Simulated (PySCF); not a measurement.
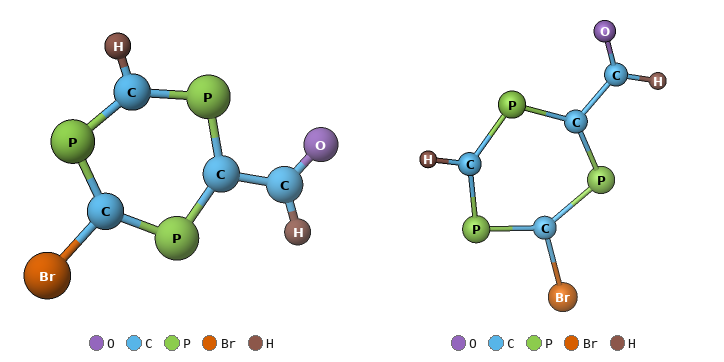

The same structure drawn twice, from different directions.

Computed geometry: GFN2-xTB optimisation. No frequency run is at hand to confirm it as a minimum.

Identify the structure.

The molecule is C₄H₂BrOP₃. SMILES: `O=Cc1pcpc(Br)p1`. Independent rings (smallest set): 1 of 6 members, 1 of them aromatic. Among its groups: aldehyde, C–Br bond. This geometry has Cs symmetry. All atoms lie on one plane. Coordination: 4 C trigonal planar; 3 P bent.

Run time: the TDDFT PBE0/def2-SVPD run behind this (11 atoms in its input) took 55 s (wall time) on one thread of Arm Neoverse V1, with a peak memory of 0.9 GiB. The host was shared with other jobs.
